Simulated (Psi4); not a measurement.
# CH3F3Si (methyltrifluorosilane) at OMP2/6-31G(d) (density fitting for correlation, spherical functions)

Aim: the energy change on altering one bond length of CH3F3Si (methyltrifluorosilane) at OMP2/6-31G* (density fitting for correlation, spherical functions), from 2 runs. 

The results are computed with Psi4 1.11.

1 further run of the same task is left out (set aside as unsound or not needed).

### Step 1. The structure to begin with

CH3F3Si has 8 atoms, charge 0, and is taken as a singlet. As SMILES, `C[Si](F)(F)F`. The coordinates come from a PBE0-D4/def2-TZVP relaxation.

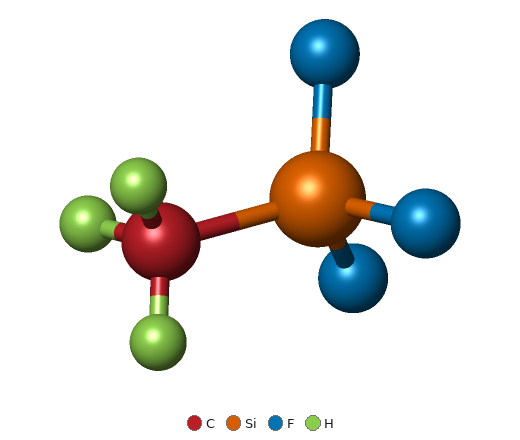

Viewed from a chosen angle; carbon red, silicon orange, fluorine blue, hydrogen green.

### Step 2. A single-point energy at OMP2/6-31G(d) (density fitting for correlation, spherical functions)

input.in reads:

```
memory 1600 mb

molecule molecule1 {
  0 1
  C     -0.805300    -0.182700     0.524000
  Si     0.702800     0.141500    -0.456400
  F      1.973400    -0.547200     0.179200
  F      0.569400    -0.403000    -1.932400
  F      1.014000     1.686000    -0.557800
  H     -1.002200    -1.255200     0.579500
  H     -0.690300     0.199900     1.540100
  H     -1.669800     0.303700     0.067900
  symmetry c1
}

set reference rhf
set puream true
set e_convergence 1e-09
set d_convergence 1e-08
set scf_type pk
set num_frozen_docc 9

energy_value = energy("omp2/6-31G*")
print_variables()
```

Started as:

```bash
psi4 -n 1 input.in input.out
```

input.out:

```text
[...]
  Running in c1 symmetry.
[...]
  Nuclear repulsion =  263.834403530790382
[...]
  Multiplicity = 1
[...]
  Nalpha       = 25
  Nbeta        = 25
[...]
    Number of basis functions: 80
[...]
   @RHF iter   1:  -626.95935342826317   -1.01997e+00   6.39497e-03 ADIIS/DIIS
[...]
   @RHF iter  10:  -627.06801620191197   -2.50111e-12   4.40330e-09 DIIS
[...]
    Orbital Energies [Eh]
    ---------------------
    Doubly Occupied:
       1A    -68.888002     2A    -26.306453     3A    -26.306443
       4A    -26.306423     5A    -11.234540     6A     -6.232294
       7A     -4.340933     8A     -4.340932     9A     -4.338328
      10A     -1.626687    11A     -1.597477    12A     -1.597450
      13A     -0.985645    14A     -0.808014    15A     -0.736335
      16A     -0.736324    17A     -0.708849    18A     -0.683992
      19A     -0.683988    20A     -0.658175    21A     -0.658161
      22A     -0.640453    23A     -0.584178    24A     -0.584141
      25A     -0.518977
[...]
  @RHF Final Energy:  -627.06801620191197
   => Energetics <=
    Nuclear Repulsion Energy =            263.8344035307903823
    One-Electron Energy =               -1397.5984471523829598
    Two-Electron Energy =                 506.6960274196804335
    Total Energy =                       -627.0680162019120871
[...]
 Multipole Moments:
 ------------------------------------------------------------------------------------
     Multipole            Electronic (a.u.)      Nuclear  (a.u.)        Total (a.u.)
 ------------------------------------------------------------------------------------
 L = 1.  Multiply by 2.5417464519 to convert [e a0] to [Debye]
 Dipole X            :          5.6939665           -6.4951306           -0.8011641
 Dipole Y            :          1.2241556           -1.3962588           -0.1721032
 Dipole Z            :         -3.7017790            4.2228542            0.5210752
 Magnitude           :                                                    0.9710833
[...]
	Warning: cc_lambda option is changed to TRUE
	For this residual convergence, default PCG convergence is:     1.00e-07
[...]
	DF-MP2 Total Energy (a.u.)         :  -627.79118978465885
[...]
	DF-MP2 Total Energy (a.u.)         :  -627.79908349281266
[...]
	DF-OMP2 Total Energy (a.u.)        :  -627.79908349280140
[...]
```

Wall time 37 s (1 thread of Intel Xeon Platinum 8259CL at 2.50GHz (Skylake/Cascade Lake), shared host); peak memory 0.28 GiB.

### Step 3. The distorted shape at the same level

job.json reads:

```json
{
 "schema_name": "qcschema_input",
 "schema_version": 1,
 "molecule": {
  "schema_name": "qcschema_molecule",
  "schema_version": 2,
  "symbols": ["C", "Si", "F", "F", "F", "H", "H", "H"],
  "geometry": [-3.44266148, 0.69590865, 0.02933044, -0.59276551, 1.30855786, -1.82335705, 3.72918553, -1.03405814, 0.33863892, -0.84485498, 0.27960199, -4.61259281, -0.00468274, 4.22723986, -2.01497528, -3.81474855, -1.33082262, 0.13421024, -3.22534298, 1.41891787, 1.94948115, -5.07632971, 1.61507144, -0.83257365],
  "molecular_charge": 0,
  "molecular_multiplicity": 1,
  "fix_symmetry": "c1",
  "fix_com": true,
  "fix_orientation": true
 },
 "driver": "energy",
 "model": {
  "method": "omp2",
  "basis": "6-31G*"
 },
 "keywords": {
  "reference": "rhf",
  "puream": true,
  "e_convergence": 1e-09,
  "d_convergence": 1e-08,
  "scf_type": "pk",
  "num_frozen_docc": 9
 }
}
```

Started as:

```bash
psi4 --qcschema job.json -n 1 --memory 1600MB
```

stdout:

```text
[...]
  Running in c1 symmetry.
[...]
  Nuclear repulsion =  231.088403593242106
[...]
  Multiplicity = 1
[...]
  Nalpha       = 25
  Nbeta        = 25
[...]
    Number of basis functions: 80
[...]
   @RHF iter   1:  -626.62905963722460   -1.26502e+00   8.24457e-03 ADIIS/DIIS
[...]
   @RHF iter  13:  -626.82837956819435   -8.98126e-11   9.27519e-09 DIIS
[...]
    Orbital Energies [Eh]
    ---------------------
    Doubly Occupied:
       1A    -68.990064     2A    -26.370532     3A    -26.370502
       4A    -26.116629     5A    -11.295444     6A     -6.329034
       7A     -4.436468     8A     -4.436429     9A     -4.433970
      10A     -1.675972    11A     -1.655820    12A     -1.340175
      13A     -1.038741    14A     -0.846578    15A     -0.781077
      16A     -0.756170    17A     -0.748710    18A     -0.721703
      19A     -0.708509    20A     -0.640143    21A     -0.633706
      22A     -0.592240    23A     -0.455402    24A     -0.455008
      25A     -0.403809
[...]
  @RHF Final Energy:  -626.82837956819435
   => Energetics <=
    Nuclear Repulsion Energy =            231.0884035932421057
    One-Electron Energy =               -1331.3678949806030687
    Two-Electron Energy =                 473.4511118191664991
    Total Energy =                       -626.8283795681943502
[...]
 Multipole Moments:
 ------------------------------------------------------------------------------------
     Multipole            Electronic (a.u.)      Nuclear  (a.u.)        Total (a.u.)
 ------------------------------------------------------------------------------------
 L = 1.  Multiply by 2.5417464519 to convert [e a0] to [Debye]
 Dipole X            :         12.2742698          -15.1542770           -2.8800071
 Dipole Y            :        -54.6478335           55.4534820            0.8056485
 Dipole Z            :         80.4079487          -80.7002609           -0.2923121
 Magnitude           :                                                    3.0048223
[...]
	Warning: cc_lambda option is changed to TRUE
	For this residual convergence, default PCG convergence is:     1.00e-07
[...]
	DF-MP2 Total Energy (a.u.)         :  -627.57991002228835
[...]
	DF-MP2 Total Energy (a.u.)         :  -627.59791725111495
[...]
	DF-OMP2 Total Energy (a.u.)        :  -627.59791725107834
[...]
```

The result, in JSON:

```text
{
 "driver": "energy",
 "model": {
  "method": "omp2",
  "basis": "6-31G*"
 },
 "success": true,
 "return_result": -627.5979172510783,
 "properties": {
  "calcinfo_nbasis": 80,
  "calcinfo_nmo": 80,
  "calcinfo_nalpha": 25,
  "calcinfo_nbeta": 25,
  "calcinfo_natom": 8,
  "nuclear_repulsion_energy": 231.0884035932421,
  "return_energy": -627.5979172510783,
  "scf_one_electron_energy": -1331.367894980603,
  "scf_two_electron_energy": 473.4511118191665,
  "scf_dipole_moment": [-2.8800071307710056, 0.8056485485141209, -0.29231212399247397],
  "scf_total_energy": -626.8283795681944,
  "scf_iterations": 13,
  "mp2_singles_energy": 0.0,
  "mp2_doubles_energy": -0.7515304540940306,
  "mp2_correlation_energy": -0.7515304540939951,
  "mp2_total_energy": -627.5799100222883
 }
}
```

It took 33 s on 1 thread of Intel Xeon Platinum 8259CL at 2.50GHz (Skylake/Cascade Lake), shared host; peak memory 0.28 GiB.

### Step 4. What came out

At OMP2/6-31G* (density fitting for correlation, spherical functions), 9 core orbitals frozen:

```
                                                          quantity          value
                                         first shape: total energy  -627.79908 Eh
                  first shape: HOMO energy (Hartree–Fock orbitals)      -14.12 eV
                  first shape: LUMO energy (Hartree–Fock orbitals)        5.07 eV
                first shape: HOMO–LUMO gap (Hartree–Fock orbitals)       19.19 eV
          first shape: correlation energy (9 core orbitals frozen)     -731.1 mEh
                                     distorted shape: total energy  -627.59792 Eh
              distorted shape: HOMO energy (Hartree–Fock orbitals)      -10.99 eV
              distorted shape: LUMO energy (Hartree–Fock orbitals)       -0.35 eV
            distorted shape: HOMO–LUMO gap (Hartree–Fock orbitals)       10.64 eV
      distorted shape: correlation energy (9 core orbitals frozen)     -769.5 mEh
energy change with the Si2–F3 bond stretched from 1.579 to 2.842 Å       5.474 eV
```

In words: With the Si2–F3 bond stretched from 1.579 to 2.842 Å the energy rises by 5.47 eV (528 kJ/mol). The first shape isn't relaxed at this level, so the change isn't measured from a minimum. A restricted reference can't describe the breaking bond well at this length.
